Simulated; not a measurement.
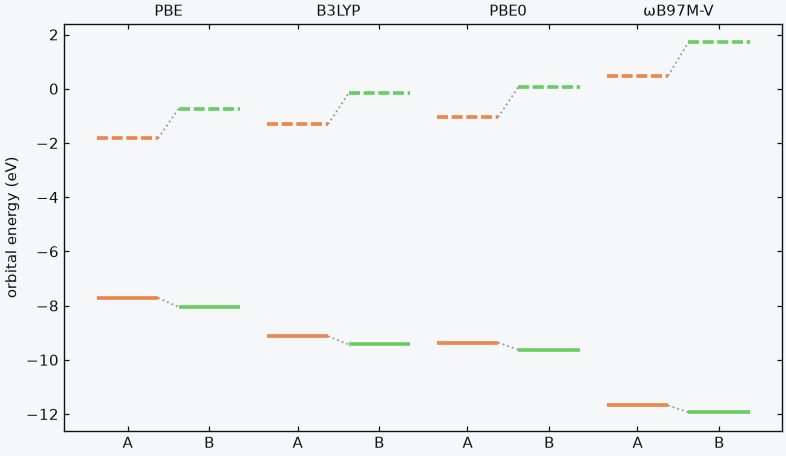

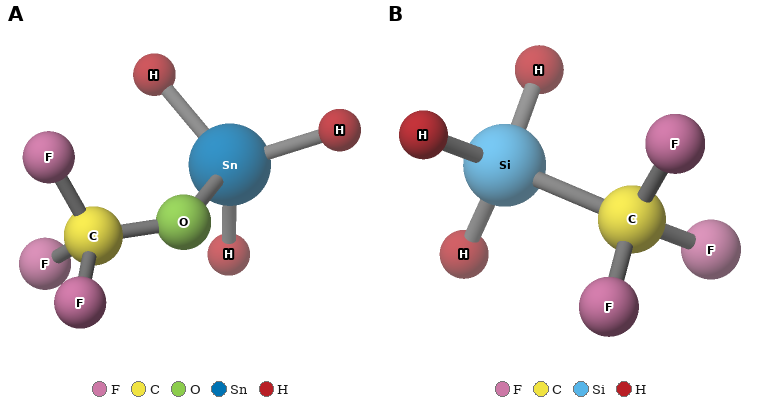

One change: A, CH₃F₃OSn (SMILES FC(F)(F)[O][SnH3]), becomes B, CH₃F₃Si (SMILES FC(F)(F)[SiH3]). SnH₃O (bound through O) on C is replaced by SiH₃. HOMO (solid) and LUMO (dashed) computed in def2-TZVPP at PBE0-D4/def2-TZVP geometries, both minima by their frequencies, gas phase. Empty levels above zero depend strongly on the basis.

What does the change do to HOMO and LUMO?

Answer. PBE: the HOMO falls by 0.34 eV, the LUMO rises by 1.09 eV, and the separation goes from 5.89 to 7.31 eV. B3LYP: the HOMO falls by 0.30 eV, the LUMO rises by 1.14 eV, and the separation goes from 7.82 to 9.26 eV. PBE0: the HOMO falls by 0.27 eV, the LUMO rises by 1.12 eV, and the separation goes from 8.31 to 9.70 eV. ωB97M-V: the HOMO falls by 0.25 eV, the LUMO rises by 1.24 eV, and the separation goes from 12.16 to 13.65 eV.

Do the functionals agree on the effect?

Answer. They agree on the direction for both levels; the HOMO shift lies between −0.34 and −0.25 eV and the LUMO shift between 1.09 and 1.24 eV, while the separations themselves differ by up to 6.3 eV between functionals.

Known limits of this run: core potentials past krypton; spin-orbit coupling is left out, and with Sn it can shift these values.
